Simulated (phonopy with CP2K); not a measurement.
# How the atoms of Bi vibrate

A single layer of Bi with a hexagonal cell, 1.7 Å from its lowest to its highest nuclei, a = 4.211 Å in the plane. The arrows show how the atoms move in two of the vibrations at the zone centre; half a period later all arrows turn round. Modes computed with LDA in CP2K and phonopy from the forces in 1 × 1 × 1 supercells with displaced atoms (9 × 9 × 1 k-points for the unit cell).

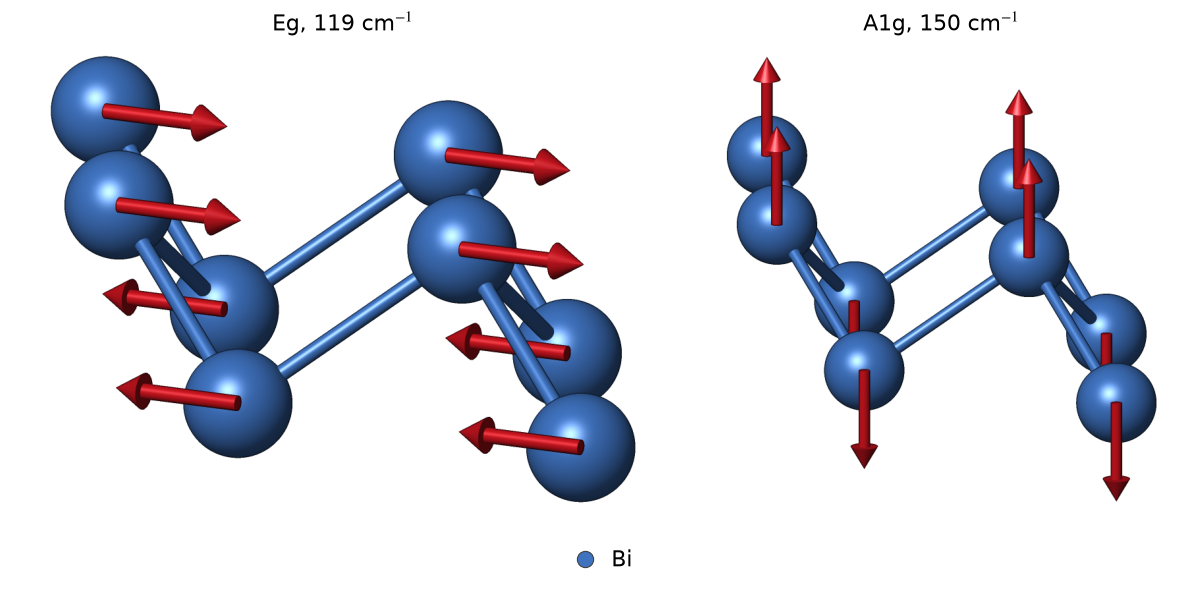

The Eg mode at 119 cm⁻¹ is twofold, so the motion can also point elsewhere. The A1g mode at 150 cm⁻¹.

Cost of the run (CP2K, forces on displaced supercells, LDA, Bi, 2 atoms, k-mesh 9×9×1, basis DZVP-MOLOPT-SR-GTH, supercell 1×1×1): 35 s of wall time on 2 threads of Arm Neoverse V1, shared host.
